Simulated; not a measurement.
CH6NSi: several calculations on one system

### Relaxation

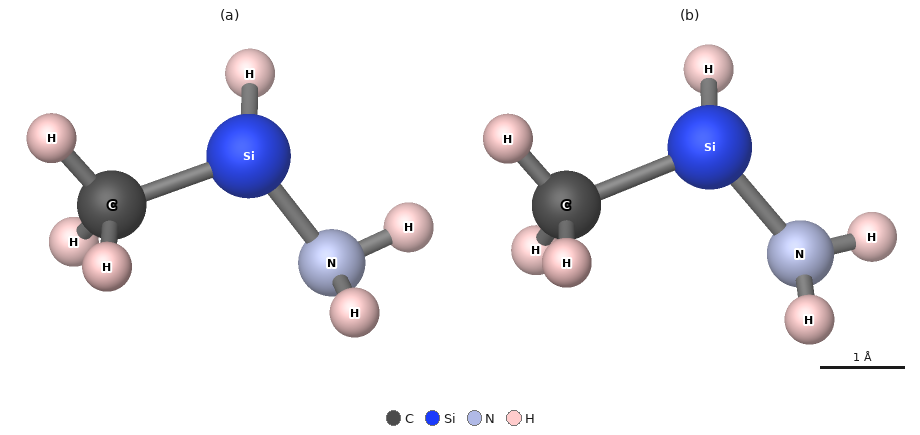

The structure of CH6NSi (multiplicity 2) before (left) and after (right) a relaxation, at one scale.

The picture is a ball-and-stick view, seen at a tilt.

The run was meant to prepare an end point of a later path (torsion) calculation, from a guessed geometry; whether the relaxed structure still is that end point isn't judged here.

Theory: UHF/def2-SVP.

Input file:
```yaml
crystal:
  periodic: [false, false, false]
  atoms:
    - { symbol: C, position_ang: [-0.6433, 0.7582, -0.8261] }
    - { symbol: Si, position_ang: [0.7531, 0.1231, 0.0738] }
    - { symbol: "N", position_ang: [0.2509, -1.0811, 1.1564] }
    - { symbol: H, position_ang: [-1.139, 0.0313, -1.4018] }
    - { symbol: H, position_ang: [-0.381, 1.5637, -1.5719] }
    - { symbol: H, position_ang: [-1.4156, 1.2765, -0.1573] }
    - { symbol: H, position_ang: [1.7506, -0.5048, -0.8414] }
    - { symbol: H, position_ang: [1.1357, -1.5385, 1.5508] }
    - { symbol: H, position_ang: [-0.2229, -0.6748, 2.0004] }
magnetization:
  spin_polarized: true
  initial_magnetization: 1
basis:
  gaussian: { orbitals: def2-SVP }
hamiltonian:
  xc: hf
relax:
  f_tol: 0.015
  max_steps: 40
```

Run as
```bash
dft run input.yaml --threads 1 --pin off --max-ram 2048MiB --backend cpu --events-out ev --progress --plain --runs-dir out
```

**Describe what moved and what it gained.**

N3 moves most after the best rigid fit: 0.18 Å. Largest moves by element: N 0.18 Å, H 0.16 Å, Si 0.11 Å, C 0.08 Å. Among the contacts that change: C1–Si2 1.779 → 1.890 Å, N3–H8 1.071 → 1.002 Å, C1–H6 1.146 → 1.093 Å, N3–H9 1.050 → 1.002 Å. Bond angles that change, for instance: Si2–N3–H8 107.1° → 119.9°, Si2–N3–H9 111.9° → 120.8°, H8–N3–H9 104.0° → 110.5°. The energy falls by 51.7 kJ/mol in 5 accepted moves (7 points after the start). Largest force component: 4.1 eV/Å at the start, 0.012 eV/Å at the end. The line search rejected the trial steps at points 3, 5 of the run, counted from 0. The run took 38 s on 1 thread of Intel(R) Xeon(R) Processor @ 2.50GHz (Skylake/Cascade Lake), with other jobs on the host, peak memory 0.16 GiB.

Limits of the set-up: Hartree-Fock leaves out electron correlation.

### Relaxation

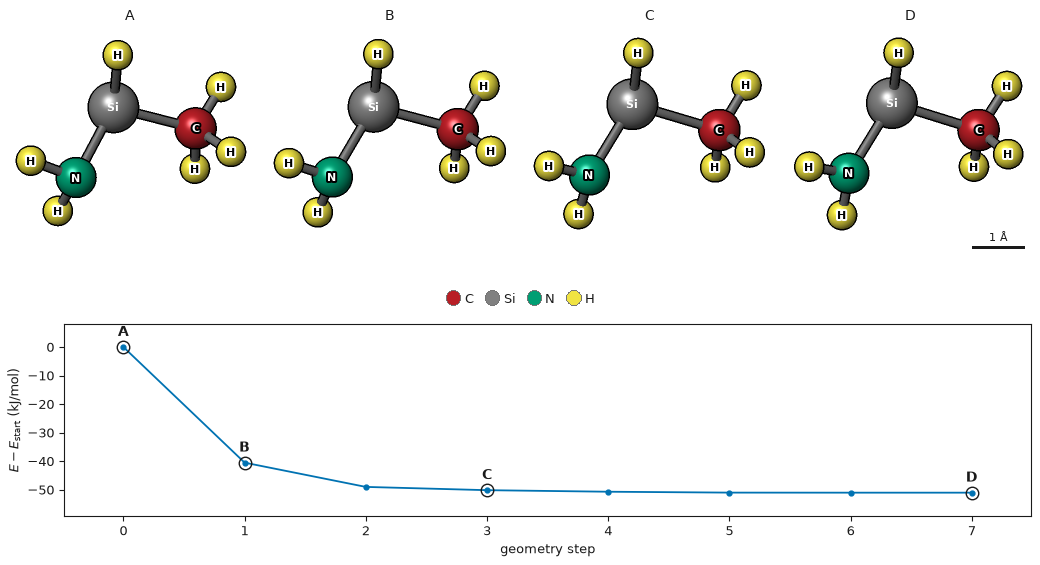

Frames of a relaxation of CH6NSi (multiplicity 2), marked on the history of the run. A ball-and-stick model, seen at a tilt.

The run was meant to prepare an end point of a later path (torsion) calculation, from a guessed geometry; whether the relaxed structure still is that end point isn't judged here.

Level of theory: UHF/def2-SVP. Set-up: collinear spin; force threshold 0.015 eV/Å; at most 40 steps.

**What happens along the run?**

The energy falls by 51.0 kJ/mol in 7 geometry steps. Largest force component: 4 eV/Å at the start, 0.0038 eV/Å at the end. The N atom moves most after the best rigid fit: 0.18 Å. Largest moves by element: N 0.18 Å, H 0.16 Å, Si 0.09 Å, C 0.08 Å. Among the contacts that change: C–Si 1.779 → 1.890 Å, H–N 1.071 → 1.002 Å, C–H 1.146 → 1.093 Å, H–N 1.050 → 1.002 Å. Bond angles that change, for instance: Si–N–H 107.1° → 120.1°, Si–N–H 111.9° → 120.5°, H–N–H 104.0° → 110.5°. From step 0 to 1: the N atom moves most (0.07 Å), energy −40.5 kJ/mol. From step 1 to 3: N and H atoms move most (0.08 Å), energy −9.64 kJ/mol. From step 3 to 7: an H atom moves most (0.08 Å), energy −0.87 kJ/mol.

```tsv
step	E − E(0), kJ/mol	largest force component, eV/Å
0	0.00	4.0403
1	-40.49	1.3467
2	-48.99	0.2771
3	-50.13	0.2116
4	-50.68	0.1546
5	-50.99	0.0668
6	-51.00	0.0159
7	-51.01	0.0038
```

Limits of the set-up: Hartree-Fock leaves out electron correlation.

### Path

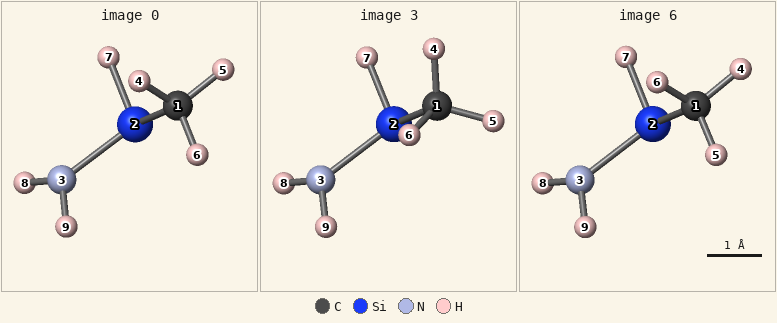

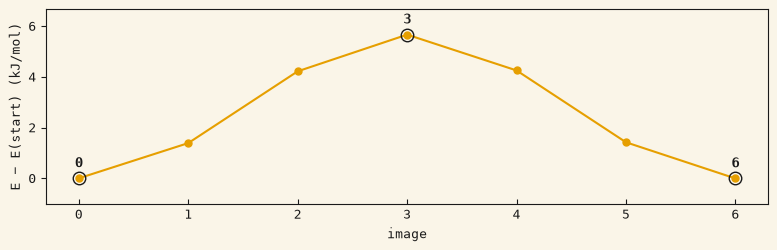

NEB run on CH6NSi (multiplicity 2). Images are numbered from 0 (start) to 6 (end). The picture is a ball-and-stick view, seen from a free direction.

The calculation used an electronic-structure code, UHF/def2-SVP. Set-up: 5 movable images; climbing image; force threshold 0.05 eV/Å; iteration limit 60; starting path through a guess of the saddle point.

Question: Describe the mechanism and the energy profile.

Answer: The motion is a rotation about the C1–Si2 bond by about 120°. No bond forms or breaks between the ends. The barrier is about 5.66 kJ/mol in both directions, with image 3 at the top; the ends have the same energy. The band converged in 7 iterations, with a climbing image at the top. At the top, the vibrational analysis gives one imaginary mode (157i cm⁻¹), as a transition state must have.

Limits of the set-up: Hartree-Fock leaves out electron correlation.

Cost: 2.3 min on 1 thread of Intel(R) Xeon(R) Processor @ 2.50GHz (Skylake/Cascade Lake) (shared host), peak memory 0.17 GiB.
